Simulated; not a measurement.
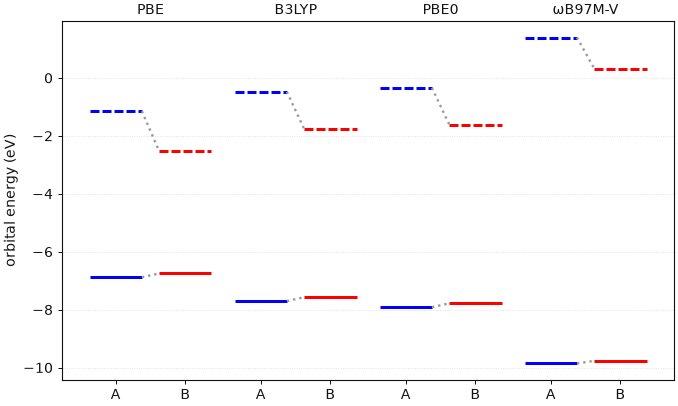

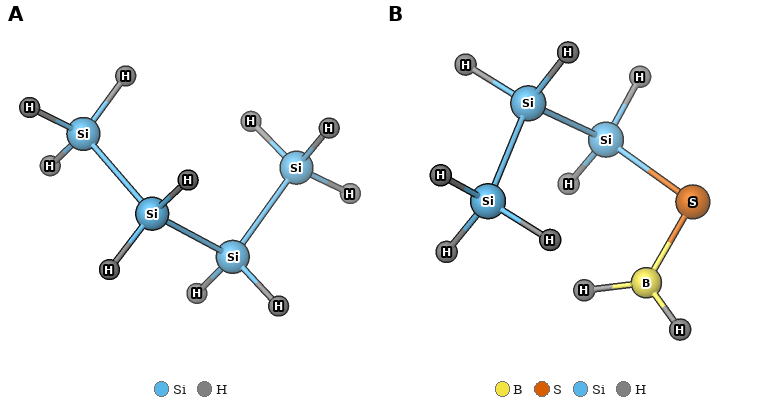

One change: A, Si₄H₁₀ (SMILES [SiH3][SiH2][SiH2][SiH3]), becomes B, BSi₃H₉S (SMILES BS[SiH2][SiH2][SiH3]). SiH₃ on Si is replaced by BH₂S (bound through S). HOMO (solid) and LUMO (dashed) computed in def2-TZVPP at PBE0-D4/def2-TZVP geometries, both minima by their frequencies, gas phase. Empty levels above zero depend strongly on the basis.

### What does the change do to HOMO and LUMO?

PBE: the HOMO rises by 0.13 eV, the LUMO falls by 1.39 eV, and the separation goes from 5.73 to 4.22 eV. B3LYP: the HOMO rises by 0.14 eV, the LUMO falls by 1.29 eV, and the separation goes from 7.23 to 5.79 eV. PBE0: the HOMO rises by 0.13 eV, the LUMO falls by 1.27 eV, and the separation goes from 7.57 to 6.17 eV. ωB97M-V: the HOMO rises by 0.09 eV, the LUMO falls by 1.08 eV, and the separation goes from 11.25 to 10.08 eV.

### Do the functionals agree on the effect?

They agree on the direction for both levels; the HOMO shift lies between 0.09 and 0.14 eV and the LUMO shift between −1.39 and −1.08 eV, while the separations themselves differ by up to 5.9 eV between functionals.

Known limits of this run: one conformer of each flexible molecule.
